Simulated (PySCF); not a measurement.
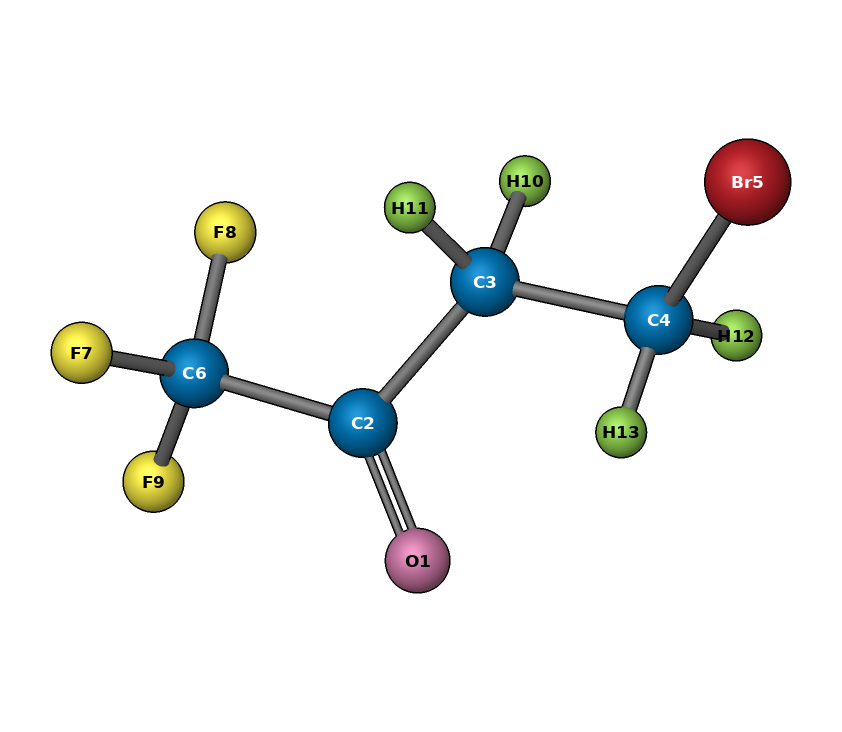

The questions are on isotropic NMR shieldings of the F atoms. Geometry: a frame of a GFN2-xTB molecular-dynamics simulation, not a minimum. Method: GIAO PBE0/pcSseg-1 NMR shielding, non-relativistic, gas phase (PySCF 2.14.0).

List the isotropic NMR shieldings of the F atoms.

| atom | σ (ppm) |
| --- | --- |
| F7 | 293.4 |
| F8 | 261.2 |
| F9 | 293.9 |

The PBE0/pcSseg-1 NMR shielding run behind this (13 atoms in its input) needed 65 s (wall time) on one thread (processor not recorded).
